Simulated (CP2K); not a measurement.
# How bonds meet in 67SiO₂–33Al₂O₃ (mol %) glass

A 67SiO₂–33Al₂O₃ (mol %) glass at 2.74 g/cm³. The cell comes from a melt at 4000 K, run with the pair potential of Pedone and co-workers (2006) and cooled to 300 K at 800 K/ps. After that cell and atoms were relaxed with PBE in CP2K, which took the density from 2.60 to 2.74 g/cm³.

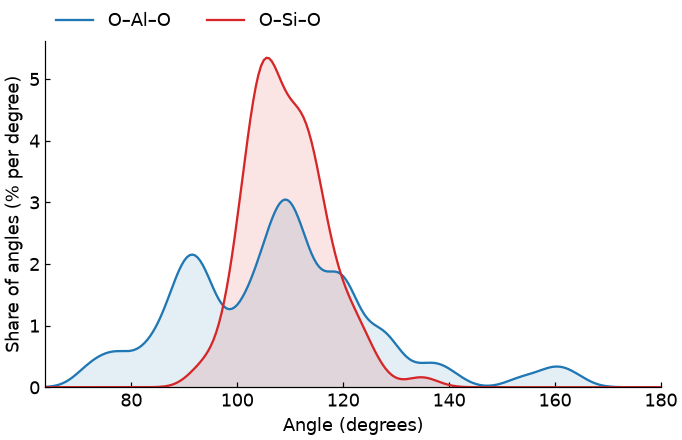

The O–Al–O angles average 107.7° with a standard deviation of 18.2°; 10 of the 14 Al atoms have four neighbours and 4 five, counted to 2.6 Å. The O–Si–O angles average 109.4° with a standard deviation of 7.3°; nearly all Si atoms have four neighbours. The curves are smoothed by 3°.

Unless a measurement is named, the values are calculated.

Cost of the run (CP2K, relaxation, PBE, Al2Si2O7, 77 atoms, k-mesh 1×1×1, basis DZVP-MOLOPT-SR-GTH): 13 min of wall time on 8 MPI ranks of Arm Neoverse N1, shared host.
